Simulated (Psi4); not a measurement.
# Single-point calculation, with input and output: C₂H₇NSi

System: C₂H₇NSi.
Method: B3LYP/def2-TZVPP, RKS, dispersion D4 (Psi4 1.11).

The geometry was optimised with PBE0/def2-TZVP.

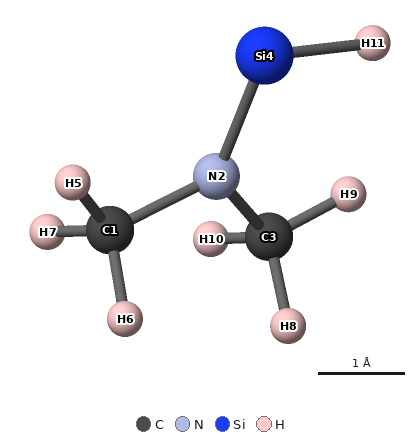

**Figure 1.** The structure as given in the input (ball-and-stick view, seen at a tilt; atoms are numbered from 1 in the order of the input). Bond lengths as drawn: C–H 1.09 to 1.10 Å, C–N 1.45 Å, H–Si 1.53 Å and N–Si 1.71 Å.

Input file (job.py):
```python
import psi4

psi4.set_memory(4400000000)
psi4.set_num_threads(2)
psi4.core.set_output_file('output.dat', False)

molecule = psi4.geometry("""
0 1
C
N 1 1.44984
C 2 1.44708 1 112.03796
Si 2 1.712278 3 128.27367 1 179.95853
H 1 1.091038 2 110.1568 3 179.97001
H 1 1.096573 5 108.52977 2 121.61393
H 1 1.096575 5 108.52857 6 116.77169
H 3 1.0971 2 110.75497 1 -59.46635
H 3 1.087927 8 108.88332 2 121.23248
H 3 1.0971 9 108.88063 8 -116.77048
H 4 1.532664 2 94.64631 3 0.03743
symmetry c1
""")

psi4.set_options({
    'scf_type': 'df',
    'dft_radial_points': 99,
    'dft_spherical_points': 590,
})

energy_value, wavefunction = psi4.energy('b3lyp-d4/def2-TZVPP', return_wfn=True)
print(f'b3lyp-d4/def2-TZVPP energy: {energy_value:.10f} Eh')
```

Launched with:
```bash
python job.py
```

What the program printed:
```
=> Loading Basis Set <=

    Name: DEF2-TZVPP
    Role: ORBITAL
    Keyword: BASIS

   => B3LYP-D4(BJ,EEQ)ATM: Empirical Dispersion <=

        a1 =       0.408680
        a2 =       4.538071
       alp =      16.000000
        s6 =       1.000000
        s8 =       2.029294
        s9 =       1.000000
        ga =       3.000000
        gc =       2.000000
        wf =       6.000000

         ---------------------------------------------------------
                                   SCF
                              RKS Reference
                        2 Threads,   4196 MiB Core
         ---------------------------------------------------------

  ==> Geometry <==

    Molecular point group: c1
    Full point group: C1

    Geometry (in Angstrom), charge = 0, multiplicity = 1:

       Center              X                  Y                   Z               Mass
    ------------   -----------------  -----------------  -----------------  -----------------
         C            0.000381871521    -0.290551121716    -1.608737628978    12.000000000000
         N            0.000381871521    -0.290551121716    -0.158897628978    14.003074004430
         C            0.000381871521    -1.631900893133     0.384076879743    12.000000000000
         SI          -0.000591075298     1.196959550042     0.689163102375    27.976926534650
         H           -0.000154227577     0.733664047806    -1.984698952205     1.007825032230
         H           -0.884777934159    -0.805966239562    -2.000288033184     1.007825032230
         H            0.886084295040    -0.805023538794    -2.000306370917     1.007825032230
         H           -0.883260218497    -2.187843099913     0.046833155607     1.007825032230
         H           -0.000284697317    -1.595593993307     1.471397679709     1.007825032230
         H            0.884749780061    -2.187365029948     0.047949812912     1.007825032230
         H           -0.000348535310     0.548208566358     2.077752688696     1.007825032230

  Running in c1 symmetry.

  Rotational constants: A =      0.30721  B =      0.16043  C =      0.10972 [cm^-1]
  Rotational constants: A =   9209.78993  B =   4809.60744  C =   3289.36556 [MHz]
  Nuclear repulsion =  161.685371088981412

  Charge       = 0
  Multiplicity = 1
  Electrons    = 40
  Nalpha       = 20
  Nbeta        = 20

  ==> Algorithm <==

  SCF Algorithm Type is DF.
  DIIS enabled.
  MOM disabled.
  Fractional occupation disabled.
  Guess Type is SAD.
  Energy threshold   = 1.00e-06
  Density threshold  = 1.00e-06
  Integral threshold = 1.00e-12

  ==> Primary Basis <==

  Basis Set: DEF2-TZVPP
    Blend: DEF2-TZVPP
    Number of shells: 89
    Number of basis functions: 233
    Number of Cartesian functions: 261
    Spherical Harmonics?: true
    Max angular momentum: 3

  ==> DFT Potential <==

   => LibXC <=

    Version 7.1.2

   => Composite Functional: B3LYP-D4BJEEQATM <=

    B3LYP-d4bjeeqatm Hyb-GGA Exchange-Correlation Functional

    Deriv               =              1
    GGA                 =           TRUE
    Meta                =          FALSE

    Exchange Hybrid     =           TRUE
    MP2 Hybrid          =          FALSE

   => Exchange Functionals <=

    0.0800   Slater exchange
    0.7200         Becke 88

   => Exact (HF) Exchange <=

    0.2000               HF

   => Correlation Functionals <=

    0.1900   Vosko, Wilk & Nusair (VWN5_RPA)
    0.8100   Lee, Yang & Parr

   => LibXC Density Thresholds  <==

    XC_HYB_GGA_XC_B3LYP:  1.00E-15

   => Molecular Quadrature <=

    Radial Scheme          =       TREUTLER
    Pruning Scheme         =           NONE
    Nuclear Scheme         =       TREUTLER

    Blocking Scheme        =         OCTREE
    BS radius alpha        =              1
    Pruning alpha          =              1
    Radial Points          =             99
    Spherical Points       =            590
    Total Points           =         604931
    Total Blocks           =           4229
    Max Points             =            256
    Max Functions          =            230
    Weights Tolerance      =       1.00E-15

   => Loading Basis Set <=

    Name: (DEF2-TZVPP AUX)
    Role: JKFIT
    Keyword: DF_BASIS_SCF

  ==> Integral Setup <==

  DFHelper Memory: AOs need 0.202 GiB; user supplied 0.202 GiB.
  SCF_SUBTYPE=INCORE selected. In-core MEM_DF algorithm will be used.
  Using in-core AOs.

  ==> MemDFJK: Density-Fitted J/K Matrices <==

    J tasked:                   Yes
    K tasked:                   Yes
    wK tasked:                   No
    Memory [MiB]:               206
    Algorithm:                 Core
    Schwarz Cutoff:           1E-12
    Mask sparsity (%):       3.1277
    Fitting Condition:        1E-10

   => Auxiliary Basis Set <=

  Basis Set: (DEF2-TZVPP AUX)
    Blend: DEF2-UNIVERSAL-JKFIT
    Number of shells: 155
    Number of basis functions: 481
    Number of Cartesian functions: 566
    Spherical Harmonics?: true
    Max angular momentum: 4

  Cached 50.0% of DFT collocation blocks in 1.552 [GiB].

  Minimum eigenvalue in the overlap matrix is 3.6119745055E-04.
  Reciprocal condition number of the overlap matrix is 4.0332554984E-05.
    Using symmetric orthogonalization.

  ==> Pre-Iterations <==

  SCF Guess: Superposition of Atomic Densities via on-the-fly atomic UHF (no occupation information).

   -------------------------
    Irrep   Nso     Nmo
   -------------------------
     A        233     233
   -------------------------
    Total     233     233
   -------------------------

  ==> Iterations <==

                           Total Energy        Delta E     RMS |[F,P]|

   @DF-RKS iter SAD:  -424.14652002592993   -4.24147e+02   0.00000e+00
   @DF-RKS iter   1:  -424.24300339666956   -9.64834e-02   4.35517e-03 DIIS/ADIIS
   @DF-RKS iter   2:  -422.61327915359169    1.62972e+00   8.07087e-03 DIIS/ADIIS
   @DF-RKS iter   3:  -424.66760860028035   -2.05433e+00   1.72192e-03 DIIS/ADIIS
   @DF-RKS iter   4:  -424.73415819026206   -6.65496e-02   5.60176e-04 DIIS/ADIIS
   @DF-RKS iter   5:  -424.74017996607176   -6.02178e-03   1.66092e-04 DIIS/ADIIS
   @DF-RKS iter   6:  -424.74090626387147   -7.26298e-04   3.42447e-05 DIIS
   @DF-RKS iter   7:  -424.74093651905338   -3.02552e-05   8.56026e-06 DIIS
   @DF-RKS iter   8:  -424.74093845362972   -1.93458e-06   1.54201e-06 DIIS
   @DF-RKS iter   9:  -424.74093851495894   -6.13292e-08   2.95760e-07 DIIS
  Energy and wave function converged.

  ==> Post-Iterations <==

   Electrons on quadrature grid:
      Ntotal   =   39.9999997663 ; deviation = -2.337e-07

    Orbital Energies [Eh]
    ---------------------

    Doubly Occupied:

       1A    -66.096888     2A    -14.332085     3A    -10.203151
       4A    -10.201175     5A     -5.256003     6A     -3.617016
       7A     -3.613251     8A     -3.609483     9A     -0.918862
      10A     -0.721515    11A     -0.643459    12A     -0.522341
      13A     -0.469606    14A     -0.468047    15A     -0.417130
      16A     -0.403859    17A     -0.383252    18A     -0.345255
      19A     -0.261168    20A     -0.221257

    Virtual:

      21A     -0.059747    22A      0.016183    23A      0.046370
      24A      0.067962    25A      0.080447    26A      0.099396
      27A      0.105790    28A      0.122383    29A      0.130950
      30A      0.148371    31A      0.154571    32A      0.169650
      33A      0.176147    34A      0.177186    35A      0.190251
      36A      0.232606    37A      0.235192    38A      0.258190
      39A      0.279195    40A      0.291264    41A      0.302444
      42A      0.332367    43A      0.344030    44A      0.357162
      45A      0.387582    46A      0.416843    47A      0.417714
      48A      0.426574    49A      0.438087    50A      0.451094
      51A      0.455844    52A      0.469158    53A      0.489956
      54A      0.503427    55A      0.548924    56A      0.566226
      57A      0.596501    58A      0.621780    59A      0.650151
      60A      0.669469    61A      0.680456    62A      0.772125
      63A      0.784583    64A      0.788011    65A      0.846935
      66A      0.858485    67A      0.869253    68A      0.897646
      69A      0.906837    70A      0.918819    71A      0.933076
      72A      0.960126    73A      0.966861    74A      0.971894
      75A      0.990802    76A      0.998775    77A      1.014153
      78A      1.047338    79A      1.062749    80A      1.071772
      81A      1.112753    82A      1.133052    83A      1.151595
      84A      1.155664    85A      1.203770    86A      1.216197
      87A      1.233300    88A      1.234656    89A      1.274235
      90A      1.302378    91A      1.313196    92A      1.318525
      93A      1.364016    94A      1.373044    95A      1.378817
      96A      1.386584    97A      1.423268    98A      1.438143
      99A      1.445088   100A      1.452178   101A      1.458278
     102A      1.514536   103A      1.520978   104A      1.560893
     105A      1.602571   106A      1.663679   107A      1.665624
     108A      1.684624   109A      1.698668   110A      1.751564
     111A      1.795414   112A      1.901432   113A      1.992565
     114A      2.007459   115A      2.043335   116A      2.054067
     117A      2.250632   118A      2.314392   119A      2.395229
     120A      2.500213   121A      2.512507   122A      2.536632
     123A      2.571413   124A      2.595321   125A      2.614326
     126A      2.664869   127A      2.760499   128A      2.760618
     129A      2.794129   130A      2.856504   131A      2.864918
     132A      2.871705   133A      2.889475   134A      2.894385
     135A      2.919894   136A      2.934950   137A      2.942184
     138A      2.954540   139A      3.040205   140A      3.057205
     141A      3.128874   142A      3.149211   143A      3.224242
     144A      3.289683   145A      3.307679   146A      3.313275
     147A      3.324255   148A      3.336605   149A      3.376707
     150A      3.422230   151A      3.429894   152A      3.431516
     153A      3.450684   154A      3.471145   155A      3.515551
     156A      3.530719   157A      3.548777   158A      3.560830
     159A      3.574095   160A      3.634148   161A      3.681326
     162A      3.685052   163A      3.694404   164A      3.700148
     165A      3.760101   166A      3.787665   167A      3.813070
     168A      3.876354   169A      3.899512   170A      3.935435
     171A      3.987391   172A      3.994930   173A      4.001421
     174A      4.033574   175A      4.050157   176A      4.097075
     177A      4.098145   178A      4.102314   179A      4.130130
     180A      4.163261   181A      4.224913   182A      4.240839
     183A      4.282461   184A      4.310522   185A      4.325056
     186A      4.354567   187A      4.368634   188A      4.428531
     189A      4.445089   190A      4.488495   191A      4.532384
     192A      4.624851   193A      4.627887   194A      4.641937
     195A      4.676093   196A      4.733780   197A      4.844549
     198A      4.910245   199A      4.919974   200A      4.938072
     201A      5.012527   202A      5.014308   203A      5.061364
     204A      5.116983   205A      5.146554   206A      5.163095
     207A      5.171717   208A      5.196188   209A      5.202383
     210A      5.242936   211A      5.307570   212A      5.322461
     213A      5.322737   214A      5.341603   215A      5.413510
     216A      5.437758   217A      5.449448   218A      5.514837
     219A      5.526385   220A      5.567192   221A      5.618779
     222A      5.623094   223A      5.673059   224A      5.712087
     225A      5.804450   226A      5.855764   227A      6.076476
     228A      6.543618   229A      6.853713   230A     11.346703
     231A     23.514162   232A     23.606424   233A     32.633657

    Final Occupation by Irrep:
              A
    DOCC [    20 ]
    NA   [    20 ]
    NB   [    20 ]

  @DF-RKS Final Energy:  -424.74093851495894

   => Energetics <=

    Nuclear Repulsion Energy =            161.6853710889814124
    One-Electron Energy =                -903.5276090848431068
    Two-Electron Energy =                 350.4930015805715016
    DFT Exchange-Correlation Energy =     -33.3781998895423726
    Empirical Dispersion Energy =          -0.0135022101263066
    VV10 Nonlocal Energy =                  0.0000000000000000
    Total Energy =                       -424.7409385149589411

Computation Completed

Properties will be evaluated at   0.000000,   0.000000,   0.000000 [a0]

Properties computed using the SCF density matrix

 Multipole Moments:

 ------------------------------------------------------------------------------------
     Multipole            Electronic (a.u.)      Nuclear  (a.u.)        Total (a.u.)
 ------------------------------------------------------------------------------------

 L = 1.  Multiply by 2.5417464519 to convert [e a0] to [Debye]
 Dipole X            :         -0.0017677            0.0018689            0.0001012
 Dipole Y            :          5.1221525           -5.8790429           -0.7568904
 Dipole Z            :          1.7765692           -2.1794674           -0.4028982
 Magnitude           :                                                    0.8574439

 ------------------------------------------------------------------------------------

	total time  =         34 seconds =       0.57 minutes
```

Standard output:
```
b3lyp-d4/def2-TZVPP energy: -424.7409385150 Eh
```

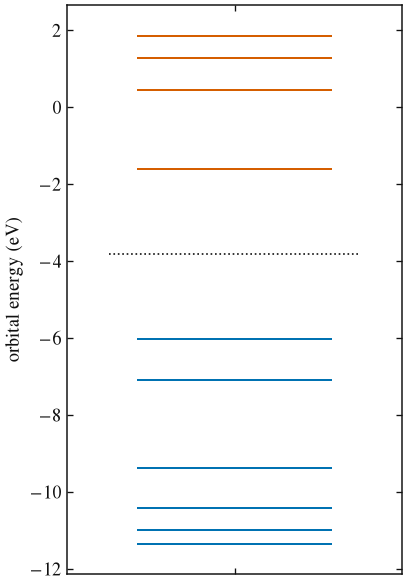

**Figure 2.** Orbital energies near the frontier; the dotted line parts filled from empty levels, and levels within 0.02 eV of each other stand side by side. Highest filled −6.02 eV, lowest empty −1.63 eV, 4.39 eV apart.

Results in brief:

| quantity | value |
| --- | --- |
| outcome | converged |
| total energy | −424.740939 hartree |
| dispersion energy | −0.013502 hartree |
| basis functions | 233 |
| HOMO | −6.02 eV |
| LUMO | −1.63 eV |
| dipole moment | 2.18 D |
| hardware | 2 threads of AMD EPYC (Zen 3), 128 GiB of memory available, shared host |
| wall time | 37 s (CPU time 2 min) |
| peak memory | 2 GiB |
